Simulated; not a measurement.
The input:

```
crystal:
  lattice:
    - [4.062021, 0.046366, 0.001644]
    - [0.046366, 4.000827, 0.093994]
    - [0.003359, 0.192049, 8.400617]
  atoms:
    - { symbol: Se, position: [0.032204, 0.00027, 0.994935] }
    - { symbol: Se, position: [0.491252, 0.420009, 0.019821] }
    - { symbol: Se, position: [0.611108, 0.008439, 0.607431] }
    - { symbol: Se, position: [0.011862, 0.466756, 0.397106] }
    - { symbol: Cm, position: [0.58826, 0.976695, 0.24224], spin: 7.0 }
    - { symbol: Cm, position: [0.933776, 0.513134, 0.733567], spin: -7.0 }
kpoints:
  mp_grid: { grid: [5, 5, 2], shift: [0.5, 0.5, 0.0] }
magnetization:
  spin_polarized: true
scf:
  occupations: { method: gaussian, width: 0.0102 }
  lower_state_search: "off"
  max_iter: 200
hamiltonian:
  pseudopotentials: { kind: paw }
  xc: pbe
basis:
  ecutwfc: 420
  fft_grid_basis: typed
output:
  forces: true
  stress: true
  eigenvalues: true
  bader: true
  populations: true
  elf: true
  write_potential: true
  volumetric_format: npy
  dos:
    e_range: [-12, 8]
    de: 0.05
    projected: { site_lists: { Cm: [Cm], Se: [Se] } }
checkpoint:
  read: saved_state
```

What will the density of states look like?

It is a metal. The density of states at the Fermi level is about 1.9 per eV and cell (mean within 0.25 eV), or 0.31 per atom. By projected weight, the states within 0.3 eV of the Fermi level are Se 4p (60 %) and Cm 5f (25 %). At the Fermi level spin up gives about 0.87 and spin down about 1 states per eV, a polarisation (up − down)/(up + down) of about −0.1. Over the range shown, the centre of the Cm 5f weight lies 0.6 eV below the Fermi level, and about 50 % of the shell is filled.

This magnetic state lies 4 meV an atom above the lowest one found. The atoms aren't at rest in this cell (largest force 4.4 eV/Å), so the relaxed material can differ. The cell is at 13 GPa in this functional. Spin-orbit coupling is left out, which matters for Cm.

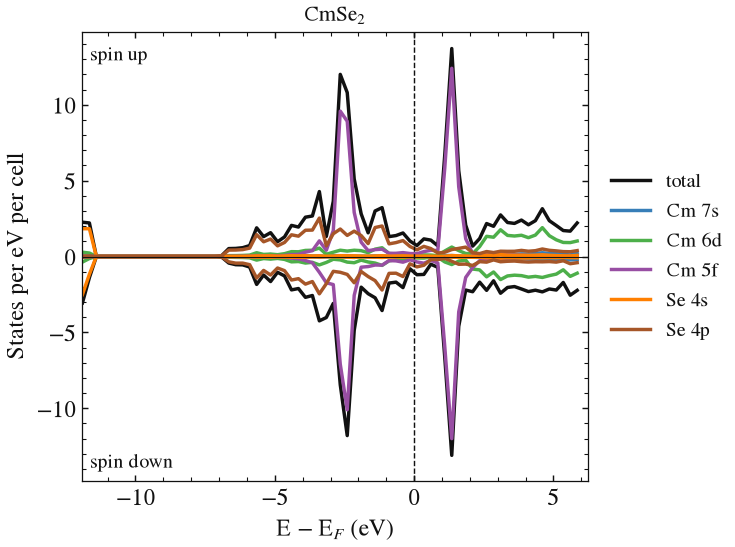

Density of states. Energies are counted from the Fermi level. The partial curves are projected on Löwdin-orthogonalised atomic shells. Spin-down states are drawn negative.

Run time: the run behind this (6 atoms in its input) took 2.9 min of wall time on one thread (processor not recorded). The program was a development build.
